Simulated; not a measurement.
## Ligand exchange: Ge(GeH3)F3 + C3H3F3 → GeH(GeH3)F2 + C3H2F4

Gas-phase species: Ge(GeH3)F3, singlet; C3H3F3 `FC1C(F)C1F`, singlet; GeH(GeH3)F2, singlet; C3H2F4 `FC1C(F)C1(F)F`, singlet. The partners trade F for H: Ge–F and C–H bonds give way to Ge–H and C–F.

Shapes, held fixed at every level: PBE0-D4/def2-TZVP. Programs: an electronic-structure code. The zero-point and thermal change to 298 K, harmonic and unscaled (PBE0-D4/def2-TZVP), is -7.8 kJ/mol.

```json
{"level": "HF/def2-SVP", "kind": "Hartree–Fock", "ΔH(298 K) (kJ/mol)": "+127.4", "less CCSD(T)/def2-TZVPP": "-16.6"}
{"level": "r2SCAN-D4/def2-TZVPP", "kind": "meta-GGA", "ΔH(298 K) (kJ/mol)": "+137.6", "less CCSD(T)/def2-TZVPP": "-6.4"}
{"level": "B3LYP-D4/def2-TZVPP", "kind": "global hybrid", "ΔH(298 K) (kJ/mol)": "+139.3", "less CCSD(T)/def2-TZVPP": "-4.7"}
{"level": "wB97M-V/def2-TZVPP", "kind": "range-separated hybrid", "ΔH(298 K) (kJ/mol)": "+138.1", "less CCSD(T)/def2-TZVPP": "-5.9"}
{"level": "CCSD(T)/def2-SVP", "kind": "coupled cluster or CI", "ΔH(298 K) (kJ/mol)": "+127.4", "less CCSD(T)/def2-TZVPP": "-16.6"}
{"level": "CCSD/def2-SVP", "kind": "coupled cluster or CI", "ΔH(298 K) (kJ/mol)": "+129.0", "less CCSD(T)/def2-TZVPP": "-15.0"}
{"level": "CCSD/def2-TZVPP", "kind": "coupled cluster or CI", "ΔH(298 K) (kJ/mol)": "+144.6", "less CCSD(T)/def2-TZVPP": "+0.6"}
{"level": "CCSD(T)/def2-TZVPP", "kind": "coupled cluster or CI", "ΔH(298 K) (kJ/mol)": "+144.0", "less CCSD(T)/def2-TZVPP": "0.0"}
```

The highest level, CCSD(T)/def2-TZVPP, gives ΔH(298 K) = +144.0 kJ/mol; the levels span +127.4 to +144.6. The column of differences is taken from that level and isn't an error. No measured value is set beside it here. Relativity is left out for Ge. Outer-core shells of Ge are correlated, in sets that cover them unevenly.

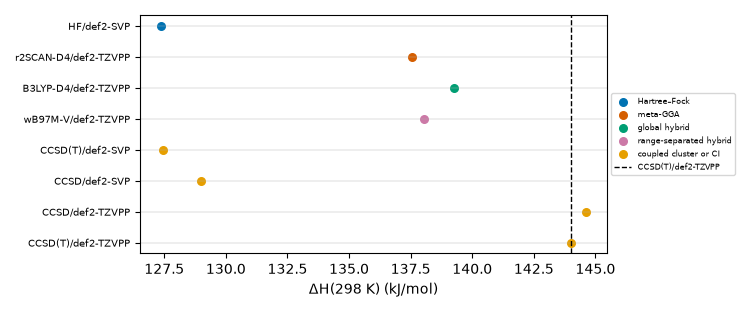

The values of the table, level by level.

Run times: 24 timed runs behind this (inputs of 8 to 9 atoms) took 3.2 s to 5.3 min of wall time each (median 11 s), on 2 to 4 threads of various AMD EPYC and Arm Neoverse processors, plus one NVIDIA H100 GPU for 3 of the runs. Of these: B3LYP-D4/def2-TZVPP single point (4 runs), 3.2 to 7 s each on 2 to 4 threads; CCSD(T)/def2-TZVPP single point (4 runs), 14 s to 5.3 min each on 2 to 4 threads, plus one NVIDIA H100 GPU for one of the runs. This isn't a like-for-like benchmark. The hosts and some GPUs were shared, so the times are rough. The program was a development build.
